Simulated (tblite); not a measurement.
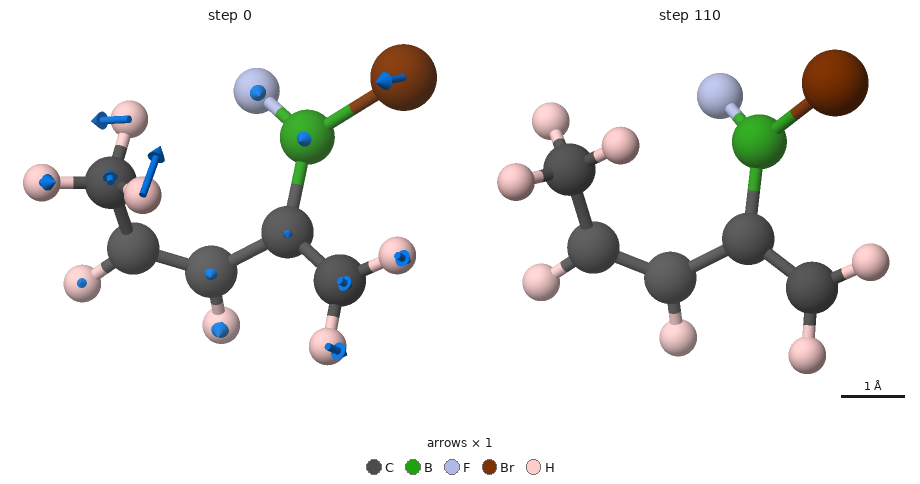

The structure of C5H7BBrF before (left) and after (right) a relaxation, at one scale. The blue arrows give the displacements, at their true length.

The picture is a ball-and-stick view, seen face on.

The calculation used GFN2-xTB geometry optimisation, gas phase in tblite. 

### What changed between the two?

The largest move after the best rigid fit is that of an H atom, 1.01 Å. By element the largest moves are H 1.01 Å, Br 0.70 Å, F 0.35 Å, C 0.32 Å, B 0.32 Å. Among the contacts that change: B–F 1.449 → 1.318 Å, B–Br 1.999 → 1.884 Å, C–C 1.497 → 1.469 Å, C–H 1.117 → 1.091 Å. Among the angles between lasting bonds that change: C–C–H 118.1° → 114.6°, F–B–Br 117.8° → 115.3°, C–C–C 123.4° → 125.9°. Among other motions, groups turn about C–C by about 40°, C–C by about 25°, B–C by about 20°. After 110 geometry steps the energy has fallen by 12.0 kcal/mol.

Run time: the GFN2-xTB geometry optimisation behind this (15 atoms in its input) needed 1.3 s (wall time) on one thread of Arm Neoverse N1, with a peak memory of 0.18 GiB. The host was shared with other jobs.
